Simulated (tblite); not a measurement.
Run report: C6H11OPSi2, geometry relaxation (part 1 of 4)

System: C6H11OPSi2.
Method: GFN2-xTB geometry optimisation, gas phase (tblite 0.8.0).

It belongs to a series of runs on one base structure; here: H on Si replaced by vinyl.

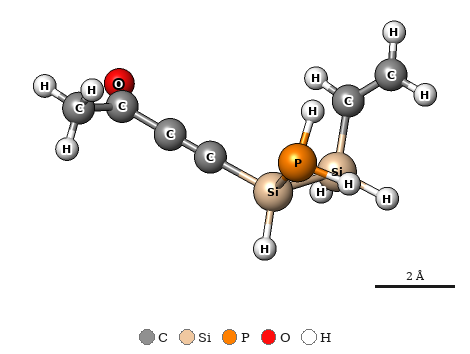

*The input geometry (ball-and-stick view, seen at a tilt).*

Summary

```tsv
quantity	value
outcome	converged
total energy	−771.6772 eV
hardware	1 CPU thread, shared host
wall time	1.3 s
peak memory	0.18 GiB
```

Input
```
{"job": {"kind": "relax", "xc": "GFN2-xTB", "basis": "xTB"}, "charge": 0, "multiplicity": 1}
C     -3.025600    -0.150200     2.229300
C     -2.364200    -0.627900     1.170100
Si    -2.544600    -0.110100    -0.567300
Si    -0.674300     1.055900    -1.285600
P     -0.337700     2.860200    -0.014900
C      0.842100    -0.020000    -1.098600
C      1.816400    -0.715300    -0.967900
C      2.982500    -1.562600    -0.793300
C      4.315200    -0.923200    -1.020000
O      2.824300    -2.744000    -0.485100
H     -2.852700    -0.534800     3.228100
H     -3.791800     0.627100     2.137600
H     -1.629200    -1.416500     1.340900
H     -3.745500     0.772100    -0.689100
H     -2.784300    -1.296600    -1.417700
H     -0.828800     1.502200    -2.673000
H     -0.478900     2.235900     1.240100
H     -1.661300     3.353400    -0.064000
H      4.449800    -0.098000    -0.304300
H      5.109100    -1.655300    -0.862800
H      4.370400    -0.535500    -2.040700
```

The first line tells a small driver script what to run in tblite; the rest is the geometry in Å.

Launch command:
```bash
OMP_NUM_THREADS=1 python <driver script> task.json out
```

Log
```
step      E/eV     max force
  0    -771.48427    1.857
  1    -771.53519    2.169
  2    -771.58869    1.080
  3    -771.59898    0.949
  4    -771.61596    0.280
  5    -771.63105    0.298
  6    -771.64034    0.436
  7    -771.64627    0.283
  8    -771.65026    0.150
  9    -771.65403    0.179
 10    -771.65711    0.135
 11    -771.66010    0.133
 12    -771.66294    0.104
 13    -771.66514    0.131
 14    -771.66655    0.091
 15    -771.66735    0.076
 16    -771.66786    0.055
 17    -771.66833    0.053
 18    -771.66882    0.053
 19    -771.66932    0.060
 20    -771.66976    0.056
 21    -771.67012    0.042
 22    -771.67042    0.043
 23    -771.67072    0.042
 24    -771.67104    0.050
 25    -771.67138    0.044
 26    -771.67168    0.039
 27    -771.67193    0.033
 28    -771.67216    0.041
 29    -771.67245    0.052
 30    -771.67281    0.053
 31    -771.67319    0.052
 32    -771.67349    0.030
 33    -771.67372    0.035
 34    -771.67394    0.036
 35    -771.67425    0.051
 36    -771.67463    0.057
 37    -771.67502    0.045
 38    -771.67534    0.037
 39    -771.67558    0.038
 40    -771.67578    0.037
 41    -771.67596    0.025
 42    -771.67612    0.025
 43    -771.67625    0.025
 44    -771.67637    0.027
 45    -771.67649    0.022
 46    -771.67660    0.020
 47    -771.67669    0.018
 48    -771.67675    0.017
 49    -771.67680    0.017
 50    -771.67684    0.016
 51    -771.67690    0.017
 52    -771.67697    0.019
 53    -771.67703    0.017
 54    -771.67706    0.012
 55    -771.67708    0.011
 56    -771.67711    0.016
 57    -771.67714    0.018
 58    -771.67716    0.014
 59    -771.67718    0.009
```

Trajectory as extended XYZ (Å, eV, eV/Å), 38 of the 60 frames kept, from step=0 to step=59
```
21
Properties=species:S:1:pos:R:3:forces:R:3 step=0 energy=-771.48427
C    -3.0256   -0.1502    2.2293    0.0220  -0.0630  -0.3930
C    -2.3642   -0.6279    1.1701   -0.0820  -0.3470   1.7450
Si   -2.5446   -0.1101   -0.5673   -0.7430   0.3470  -1.4620
Si   -0.6743    1.0559   -1.2856   -0.1140  -0.3820   0.1730
P    -0.3377    2.8602   -0.0149    0.0200   0.5080   0.3770
C     0.8421   -0.0200   -1.0986   -0.6300   0.6100  -0.2320
C     1.8164   -0.7153   -0.9679    1.0650  -0.2940   0.0810
C     2.9825   -1.5626   -0.7933   -0.9390  -1.5600   0.3650
C     4.3152   -0.9232   -1.0200    0.1820   0.2050   0.1680
O     2.8243   -2.7440   -0.4851    0.3850   1.4190  -0.3470
H    -2.8527   -0.5348    3.2281   -0.0480   0.1450  -0.1250
H    -3.7918    0.6271    2.1376    0.4270  -0.3810   0.0110
H    -1.6292   -1.4165    1.3409   -0.1170   0.1480   0.1020
H    -3.7455    0.7721   -0.6891    0.2530  -0.2230   0.0340
H    -2.7843   -1.2966   -1.4177    0.0070   0.1300   0.1410
H    -0.8288    1.5022   -2.6730    0.2410   0.0640  -0.0960
H    -0.4789    2.2359    1.2401   -0.1470   0.1360  -0.4560
H    -1.6613    3.3534   -0.0640    0.4280  -0.3810   0.0890
H     4.4498   -0.0980   -0.3043   -0.0770  -0.1700  -0.3420
H     5.1091   -1.6553   -0.8628   -0.1120   0.0430  -0.0430
H     4.3704   -0.5355   -2.0407   -0.0210   0.0470   0.2100
21
Properties=species:S:1:pos:R:3:forces:R:3 step=2 energy=-771.58869
C    -3.0284   -0.1502    2.2286   -0.0280  -0.1090   0.3190
C    -2.3637   -0.6366    1.1983   -0.0600   0.0640  -0.5490
Si   -2.5622   -0.1034   -0.5969   -0.2090  -0.1000   0.1380
Si   -0.6785    1.0483   -1.2815    0.0260  -0.0710   0.1140
P    -0.3362    2.8729   -0.0062    0.1960   0.2270   0.0460
C     0.8458   -0.0181   -1.1021   -0.7880   0.7020  -0.2310
C     1.8222   -0.7075   -0.9688    0.9390  -0.4130   0.0940
C     2.9675   -1.5770   -0.7907    0.0050   0.2840  -0.0810
C     4.3170   -0.9202   -1.0164   -0.2370  -0.1510  -0.0140
O     2.8309   -2.7343   -0.4870    0.0220  -0.2650   0.0780
H    -2.8543   -0.5305    3.2248   -0.0620   0.1150   0.0830
H    -3.7814    0.6180    2.1374    0.0810  -0.0430  -0.0520
H    -1.6311   -1.4140    1.3447    0.1130  -0.1210   0.2250
H    -3.7403    0.7672   -0.6885   -0.0820   0.0010  -0.0220
H    -2.7845   -1.2943   -1.4149   -0.0630  -0.0820  -0.0390
H    -0.8220    1.5038   -2.6750    0.2510   0.0320   0.0100
H    -0.4831    2.2394    1.2285   -0.1540   0.0660  -0.2410
H    -1.6507    3.3435   -0.0615    0.1820  -0.2570   0.0890
H     4.4478   -0.1013   -0.3122   -0.0460   0.0640  -0.0770
H     5.1065   -1.6542   -0.8639   -0.0550   0.0050  -0.0140
H     4.3697   -0.5342   -2.0352   -0.0290   0.0510   0.1250
21
Properties=species:S:1:pos:R:3:forces:R:3 step=3 energy=-771.59898
C    -3.0298   -0.1512    2.2347    0.2550  -0.2510  -0.3690
C    -2.3638   -0.6368    1.1910   -0.2530   0.1310   0.1390
Si   -2.5666   -0.1044   -0.5969   -0.1510  -0.0860   0.0530
Si   -0.6789    1.0470   -1.2796   -0.0850   0.0540   0.0830
P    -0.3333    2.8771   -0.0048    0.2160   0.1620  -0.0180
C     0.8407   -0.0121   -1.1049    0.5190  -0.2240  -0.0470
C     1.8301   -0.7083   -0.9684   -0.4250   0.5120  -0.0880
C     2.9678   -1.5694   -0.7929   -0.0500  -0.9180   0.2360
C     4.3135   -0.9223   -1.0163   -0.0780  -0.0500   0.0030
O     2.8313   -2.7425   -0.4847    0.1130   0.7830  -0.1970
H    -2.8554   -0.5284    3.2255   -0.0190   0.0420   0.2190
H    -3.7793    0.6165    2.1366    0.0220   0.0020  -0.0300
H    -1.6296   -1.4156    1.3483    0.0410  -0.0400   0.1590
H    -3.7411    0.7667   -0.6887   -0.1180   0.0260  -0.0250
H    -2.7854   -1.2953   -1.4152   -0.0650  -0.0830  -0.0470
H    -0.8179    1.5044   -2.6750    0.2450   0.0220   0.0400
H    -0.4856    2.2406    1.2241   -0.1410   0.0460  -0.1820
H    -1.6472    3.3390   -0.0600    0.1270  -0.2180   0.0780
H     4.4469   -0.1007   -0.3140   -0.0490   0.0410  -0.0780
H     5.1056   -1.6540   -0.8642   -0.0760  -0.0050  -0.0100
H     4.3693   -0.5334   -2.0329   -0.0290   0.0540   0.0790
21
Properties=species:S:1:pos:R:3:forces:R:3 step=5 energy=-771.63105
C    -3.0255   -0.1594    2.2311   -0.1010   0.0490   0.1600
C    -2.3691   -0.6378    1.1892    0.1560  -0.2430  -0.0730
Si   -2.5793   -0.1082   -0.5985    0.0020  -0.0610   0.0440
Si   -0.6824    1.0471   -1.2733    0.0120   0.0970   0.0550
P    -0.3204    2.8894   -0.0039    0.1730  -0.0030  -0.1150
C     0.8470   -0.0070   -1.1119   -0.0530   0.1590  -0.0870
C     1.8329   -0.6956   -0.9700    0.1360  -0.0610   0.0170
C     2.9651   -1.5791   -0.7908   -0.0050   0.2550  -0.0500
C     4.3069   -0.9260   -1.0151    0.0280   0.0320   0.0060
O     2.8343   -2.7373   -0.4855   -0.0950  -0.2040   0.0590
H    -2.8574   -0.5236    3.2340    0.0070   0.0520   0.0170
H    -3.7739    0.6129    2.1345    0.0310  -0.0360  -0.0230
H    -1.6284   -1.4166    1.3586   -0.0670   0.0710   0.0370
H    -3.7470    0.7671   -0.6901   -0.1650   0.0450  -0.0270
H    -2.7895   -1.2998   -1.4173   -0.0720  -0.0810  -0.0480
H    -0.8018    1.5061   -2.6732    0.2140   0.0060   0.0800
H    -0.4948    2.2442    1.2106   -0.0710   0.0040  -0.0540
H    -1.6371    3.3238   -0.0549    0.0310  -0.1030   0.0280
H     4.4432   -0.0990   -0.3201   -0.0690   0.0180  -0.0160
H     5.1013   -1.6540   -0.8650   -0.0370  -0.0270   0.0030
H     4.3670   -0.5302   -2.0268   -0.0560   0.0310  -0.0110
21
Properties=species:S:1:pos:R:3:forces:R:3 step=6 energy=-771.64034
C    -3.0250   -0.1634    2.2327   -0.0110   0.0110   0.0120
C    -2.3693   -0.6433    1.1870    0.0120  -0.1220   0.1380
Si   -2.5873   -0.1115   -0.5992    0.0580  -0.0340   0.0340
Si   -0.6844    1.0489   -1.2684    0.0570   0.0920   0.0260
P    -0.3092    2.8971   -0.0054    0.0910  -0.0900  -0.1190
C     0.8507   -0.0014   -1.1177   -0.1170   0.1860  -0.0650
C     1.8364   -0.6883   -0.9708    0.1460  -0.1720   0.0340
C     2.9631   -1.5809   -0.7903    0.0190   0.4270  -0.0870
C     4.3035   -0.9276   -1.0143    0.0610   0.0580  -0.0110
O     2.8345   -2.7374   -0.4850   -0.1580  -0.3060   0.0850
H    -2.8585   -0.5194    3.2392    0.0290   0.0320  -0.0200
H    -3.7698    0.6099    2.1328   -0.0230  -0.0020  -0.0240
H    -1.6289   -1.4160    1.3657   -0.0010  -0.0080  -0.0050
H    -3.7537    0.7680   -0.6915   -0.1430   0.0210  -0.0200
H    -2.7933   -1.3041   -1.4194   -0.0700  -0.0590  -0.0410
H    -0.7876    1.5073   -2.6706    0.1860   0.0030   0.0870
H    -0.5019    2.2465    1.2011   -0.0040  -0.0130   0.0060
H    -1.6301    3.3124   -0.0512    0.0040  -0.0280  -0.0160
H     4.4396   -0.0977   -0.3243   -0.0630   0.0240   0.0390
H     5.0978   -1.6545   -0.8655   -0.0110  -0.0370   0.0120
H     4.3645   -0.5276   -2.0232   -0.0610   0.0160  -0.0650
21
Properties=species:S:1:pos:R:3:forces:R:3 step=8 energy=-771.65026
C    -3.0247   -0.1671    2.2345    0.0030   0.0180   0.0040
C    -2.3705   -0.6528    1.1901   -0.0660   0.0080   0.0850
Si   -2.5937   -0.1165   -0.5980    0.0200   0.0070   0.0170
Si   -0.6842    1.0544   -1.2621    0.0470  -0.0230   0.0000
P    -0.2943    2.9009   -0.0115   -0.0560  -0.1010  -0.0070
C     0.8557    0.0087   -1.1259    0.0470   0.0390   0.0040
C     1.8395   -0.6833   -0.9712   -0.0820  -0.0360   0.0000
C     2.9613   -1.5768   -0.7902   -0.0060   0.0150   0.0070
C     4.3024   -0.9267   -1.0143    0.0160   0.0400  -0.0220
O     2.8286   -2.7386   -0.4839   -0.1040   0.1060  -0.0200
H    -2.8582   -0.5137    3.2441    0.0380   0.0160  -0.0260
H    -3.7669    0.6066    2.1297   -0.0590   0.0150  -0.0240
H    -1.6281   -1.4173    1.3733    0.0680  -0.1020  -0.0120
H    -3.7665    0.7690   -0.6937   -0.0160  -0.0730   0.0000
H    -2.8006   -1.3109   -1.4233   -0.0490   0.0160   0.0040
H    -0.7637    1.5089   -2.6640    0.1410   0.0200   0.0360
H    -0.5088    2.2484    1.1911    0.0860  -0.0140   0.0230
H    -1.6219    3.2993   -0.0485    0.0350   0.0410  -0.0740
H     4.4330   -0.0948   -0.3264   -0.0280   0.0220   0.0650
H     5.0937   -1.6567   -0.8654    0.0050  -0.0070   0.0090
H     4.3591   -0.5241   -2.0226   -0.0400  -0.0050  -0.0690
21
Properties=species:S:1:pos:R:3:forces:R:3 step=10 energy=-771.65711
C    -3.0263   -0.1657    2.2373    0.0580  -0.0370  -0.0900
C    -2.3725   -0.6603    1.1959   -0.0440   0.0490   0.0050
Si   -2.5938   -0.1190   -0.5947   -0.0390  -0.0070   0.0000
Si   -0.6807    1.0560   -1.2593   -0.0470  -0.1260  -0.0120
P    -0.2903    2.8941   -0.0163   -0.0380   0.0080   0.0710
C     0.8606    0.0175   -1.1297    0.0610  -0.0130   0.0310
C     1.8360   -0.6850   -0.9711   -0.0620   0.0840  -0.0240
C     2.9600   -1.5713   -0.7903   -0.0360  -0.0870   0.0040
C     4.3037   -0.9227   -1.0158   -0.0700  -0.0110   0.0030
O     2.8169   -2.7329   -0.4844   -0.0010   0.1140  -0.0170
H    -2.8548   -0.5098    3.2448    0.0180   0.0170   0.0500
H    -3.7702    0.6060    2.1265   -0.0420   0.0020  -0.0100
H    -1.6245   -1.4238    1.3753   -0.0070  -0.0400   0.0100
H    -3.7750    0.7643   -0.6950    0.0680  -0.1150   0.0160
H    -2.8083   -1.3132   -1.4251   -0.0230   0.0660   0.0400
H    -0.7406    1.5112   -2.6577    0.1060   0.0400  -0.0300
H    -0.5053    2.2477    1.1892    0.0880  -0.0170   0.0250
H    -1.6162    3.2967   -0.0531    0.0330   0.0440  -0.0750
H     4.4275   -0.0919   -0.3224    0.0040  -0.0160  -0.0080
H     5.0918   -1.6581   -0.8647   -0.0210   0.0610  -0.0110
H     4.3532   -0.5229   -2.0278   -0.0060  -0.0160   0.0230
21
Properties=species:S:1:pos:R:3:forces:R:3 step=11 energy=-771.66010
C    -3.0266   -0.1653    2.2379    0.0430  -0.0350  -0.0660
C    -2.3737   -0.6638    1.1982    0.0080   0.0240  -0.0410
Si   -2.5950   -0.1205   -0.5933   -0.0260  -0.0270   0.0080
Si   -0.6800    1.0535   -1.2580   -0.0820  -0.1020  -0.0250
P    -0.2891    2.8909   -0.0169    0.0070   0.0300   0.0530
C     0.8636    0.0227   -1.1310    0.0040   0.0020   0.0340
C     1.8340   -0.6846   -0.9716    0.0160   0.0820  -0.0230
C     2.9583   -1.5688   -0.7907   -0.0380  -0.0340  -0.0140
C     4.3025   -0.9208   -1.0164   -0.0800  -0.0220   0.0120
O     2.8106   -2.7286   -0.4846    0.0270   0.0080   0.0100
H    -2.8526   -0.5072    3.2462    0.0040   0.0270   0.0430
H    -3.7726    0.6054    2.1245   -0.0100  -0.0230  -0.0010
H    -1.6231   -1.4280    1.3766   -0.0600   0.0130   0.0100
H    -3.7777    0.7589   -0.6952    0.0610  -0.0950   0.0200
H    -2.8130   -1.3128   -1.4249   -0.0150   0.0570   0.0360
H    -0.7257    1.5135   -2.6551    0.0840   0.0380  -0.0370
H    -0.5013    2.2470    1.1887    0.0690  -0.0240   0.0450
H    -1.6124    3.2964   -0.0575    0.0050   0.0460  -0.0610
H     4.4246   -0.0909   -0.3207    0.0100  -0.0280  -0.0390
H     5.0903   -1.6573   -0.8646   -0.0300   0.0760  -0.0180
H     4.3499   -0.5226   -2.0299    0.0040  -0.0130   0.0540
21
Properties=species:S:1:pos:R:3:forces:R:3 step=13 energy=-771.66514
C    -3.0257   -0.1662    2.2375   -0.0110  -0.0010   0.0250
C    -2.3749   -0.6694    1.1996    0.0530  -0.0120  -0.0410
Si   -2.5984   -0.1251   -0.5904    0.0350  -0.0420   0.0120
Si   -0.6834    1.0452   -1.2572   -0.0630   0.0430  -0.0430
P    -0.2853    2.8868   -0.0162    0.0480  -0.0110  -0.0220
C     0.8680    0.0330   -1.1320   -0.0850   0.0170   0.0340
C     1.8328   -0.6795   -0.9735    0.0880   0.0310  -0.0130
C     2.9531   -1.5654   -0.7923   -0.0170   0.0350  -0.0130
C     4.2963   -0.9187   -1.0169   -0.0310  -0.0130   0.0100
O     2.8009   -2.7225   -0.4840    0.0280  -0.1220   0.0380
H    -2.8488   -0.5003    3.2499   -0.0110   0.0360  -0.0220
H    -3.7764    0.6021    2.1210    0.0390  -0.0550   0.0070
H    -1.6240   -1.4345    1.3799   -0.0780   0.0470   0.0010
H    -3.7804    0.7446   -0.6945   -0.0120  -0.0140   0.0230
H    -2.8223   -1.3099   -1.4233   -0.0090  -0.0200  -0.0090
H    -0.6936    1.5195   -2.6522    0.0340   0.0170  -0.0160
H    -0.4911    2.2445    1.1901    0.0230  -0.0170   0.0610
H    -1.6050    3.2976   -0.0680   -0.0210   0.0420  -0.0160
H     4.4197   -0.0903   -0.3201    0.0000  -0.0080  -0.0440
H     5.0858   -1.6520   -0.8654   -0.0130   0.0360  -0.0120
H     4.3441   -0.5224   -2.0305    0.0040   0.0100   0.0400
21
Properties=species:S:1:pos:R:3:forces:R:3 step=14 energy=-771.66655
C    -3.0251   -0.1669    2.2370   -0.0170   0.0070   0.0340
C    -2.3746   -0.6704    1.1992    0.0300  -0.0050  -0.0080
Si   -2.5988   -0.1274   -0.5894    0.0380  -0.0270  -0.0040
Si   -0.6862    1.0433   -1.2582   -0.0210   0.0810  -0.0350
P    -0.2834    2.8857   -0.0160    0.0250  -0.0310  -0.0280
C     0.8679    0.0355   -1.1311   -0.0750  -0.0020   0.0340
C     1.8338   -0.6763   -0.9746    0.0490   0.0140  -0.0080
C     2.9511   -1.5652   -0.7927   -0.0060   0.0140   0.0040
C     4.2933   -0.9187   -1.0168   -0.0010  -0.0050   0.0030
O     2.7994   -2.7225   -0.4832    0.0130  -0.0820   0.0240
H    -2.8481   -0.4975    3.2507   -0.0060   0.0250  -0.0300
H    -3.7766    0.5999    2.1202    0.0300  -0.0380   0.0030
H    -1.6260   -1.4354    1.3809   -0.0380   0.0180   0.0020
H    -3.7809    0.7398   -0.6936   -0.0320   0.0070   0.0240
H    -2.8251   -1.3092   -1.4228   -0.0080  -0.0490  -0.0260
H    -0.6839    1.5217   -2.6521    0.0180   0.0110  -0.0130
H    -0.4874    2.2434    1.1921    0.0110  -0.0020   0.0380
H    -1.6034    3.2991   -0.0715    0.0000   0.0320   0.0020
H     4.4185   -0.0905   -0.3212   -0.0090   0.0110  -0.0230
H     5.0842   -1.6493   -0.8659    0.0040   0.0030  -0.0040
H     4.3427   -0.5222   -2.0294   -0.0040   0.0190   0.0110
21
Properties=species:S:1:pos:R:3:forces:R:3 step=16 energy=-771.66786
C    -3.0247   -0.1676    2.2370    0.0020   0.0020  -0.0030
C    -2.3738   -0.6704    1.1990   -0.0100   0.0100   0.0140
Si   -2.5976   -0.1301   -0.5892   -0.0030  -0.0030  -0.0340
Si   -0.6893    1.0455   -1.2607    0.0220   0.0400  -0.0120
P    -0.2814    2.8834   -0.0165   -0.0080  -0.0140   0.0070
C     0.8651    0.0359   -1.1282   -0.0200  -0.0390   0.0330
C     1.8352   -0.6724   -0.9760   -0.0310  -0.0030   0.0040
C     2.9493   -1.5662   -0.7924    0.0030  -0.0210   0.0170
C     4.2910   -0.9190   -1.0166    0.0140   0.0010  -0.0040
O     2.7992   -2.7246   -0.4820   -0.0060   0.0250  -0.0050
H    -2.8477   -0.4945    3.2505    0.0070  -0.0030   0.0060
H    -3.7759    0.5969    2.1197   -0.0110   0.0110  -0.0070
H    -1.6290   -1.4357    1.3818    0.0210  -0.0260   0.0080
H    -3.7822    0.7363   -0.6915   -0.0140  -0.0040   0.0240
H    -2.8273   -1.3111   -1.4237   -0.0010  -0.0460  -0.0200
H    -0.6764    1.5241   -2.6533    0.0080   0.0160  -0.0290
H    -0.4839    2.2426    1.1953    0.0040   0.0160  -0.0070
H    -1.6018    3.3022   -0.0740    0.0370   0.0170   0.0170
H     4.4172   -0.0900   -0.3230   -0.0170   0.0200   0.0020
H     5.0834   -1.6472   -0.8666    0.0160  -0.0190   0.0020
H     4.3416   -0.5211   -2.0280   -0.0140   0.0160  -0.0120
21
Properties=species:S:1:pos:R:3:forces:R:3 step=18 energy=-771.66882
C    -3.0246   -0.1676    2.2372    0.0140  -0.0010  -0.0290
C    -2.3732   -0.6706    1.1994   -0.0080  -0.0030  -0.0110
Si   -2.5967   -0.1328   -0.5915   -0.0260  -0.0050  -0.0250
Si   -0.6900    1.0500   -1.2636    0.0120  -0.0360  -0.0060
P    -0.2798    2.8807   -0.0167    0.0140   0.0350   0.0260
C     0.8608    0.0340   -1.1235    0.0010  -0.0400   0.0220
C     1.8347   -0.6706   -0.9764   -0.0400  -0.0270   0.0200
C     2.9482   -1.5668   -0.7913    0.0050   0.0030  -0.0020
C     4.2903   -0.9189   -1.0167    0.0000   0.0050  -0.0020
O     2.7980   -2.7253   -0.4810   -0.0090   0.0520  -0.0080
H    -2.8468   -0.4923    3.2507    0.0080  -0.0130   0.0200
H    -3.7762    0.5955    2.1187   -0.0220   0.0290  -0.0070
H    -1.6299   -1.4376    1.3831    0.0220  -0.0130   0.0060
H    -3.7846    0.7331   -0.6881    0.0120  -0.0220   0.0190
H    -2.8293   -1.3161   -1.4258    0.0100  -0.0090   0.0050
H    -0.6691    1.5273   -2.6563    0.0040   0.0200  -0.0290
H    -0.4809    2.2431    1.1974   -0.0060   0.0120  -0.0200
H    -1.5979    3.3060   -0.0747    0.0320   0.0130   0.0240
H     4.4148   -0.0881   -0.3243   -0.0110   0.0020   0.0030
H     5.0838   -1.6469   -0.8669    0.0000   0.0020  -0.0010
H     4.3394   -0.5191   -2.0280   -0.0130  -0.0030  -0.0020
```

Hardware used: one thread of Arm Neoverse N1. The machine was shared with other jobs.
